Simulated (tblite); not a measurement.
# C9H29ClO2Si5: the cost of one run

Computed with tblite 0.8.0 (tight binding) and PySCF 2.14.0 (DFT, with response routines of our own); each step states its level. Atoms count from 0 throughout.

## 1. The starting structure

46 atoms, charge 0, multiplicity 1; geometry from: MMFF94s geometry.

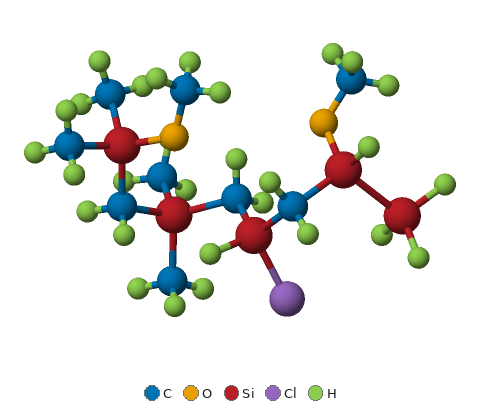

The starting geometry (carbon blue, oxygen amber, silicon red, chlorine purple, hydrogen green).

## 2. GFN2-xTB relaxation, conformer 1

The job: settings as JSON, then the geometry in Å.

```
{"job": {"xc": "GFN2-xTB", "basis": "xTB", "kind": "relax"}, "charge": 0, "multiplicity": 1}
C      1.927800     0.624400    -3.997400
O      1.749600     0.778500    -2.603300
Si     2.214700     2.207400    -1.868200
Si     4.484500     2.238400    -1.402700
C      1.140300     2.677300    -0.436800
Si     1.171100     1.447000     0.923500
Cl     2.842900     1.775200     2.084100
C      1.094500    -0.327400     0.463900
Si     0.183200    -1.348100     1.754000
C      1.081700    -1.267600     3.423300
C      0.267200    -3.165400     1.217700
C     -1.609700    -0.863400     2.071500
Si    -2.626700    -0.663600     0.511500
C     -4.344600    -0.109500     1.043500
C     -2.834700    -2.293500    -0.388700
O     -1.951800     0.506000    -0.484200
C     -2.448000     0.673000    -1.811900
H      1.310000     1.350700    -4.544200
H      1.575900    -0.371000    -4.269100
H      2.977100     0.718100    -4.280500
H      1.997300     3.274100    -2.893500
H      5.253900     2.097300    -2.660000
H      4.867900     3.522100    -0.731000
H      4.833200     1.081000    -0.512600
H      1.427500     3.672400    -0.064500
H      0.099700     2.779700    -0.792100
H      0.062100     1.818500     1.835900
H      2.093800    -0.743800     0.329400
H      0.576400    -0.463000    -0.498900
H      2.150600    -1.488300     3.291300
H      0.993200    -0.274700     3.870700
H      0.659400    -1.999100     4.111700
H     -0.373600    -3.779500     1.853100
H      1.302300    -3.528700     1.317500
H     -0.037700    -3.280400     0.175400
H     -2.073600    -1.611200     2.707500
H     -1.632600     0.083900     2.619900
H     -4.787000    -0.841500     1.721200
H     -5.003600    -0.003500     0.180600
H     -4.298400     0.857900     1.569400
H     -1.925700    -2.574300    -0.932900
H     -3.641600    -2.250300    -1.104300
H     -3.052400    -3.102400     0.312400
H     -1.914400     1.508700    -2.276800
H     -3.524300     0.909600    -1.805600
H     -2.261100    -0.218300    -2.427200
```

Launch:

```sh
OMP_NUM_THREADS=1 python ens_run.py task.json out
```

The driver reads the study from task.json and runs its stages one after another.

Q: Estimate the wall time of this first job on 1 thread of Arm Neoverse V1, shared host.

About 18 s.
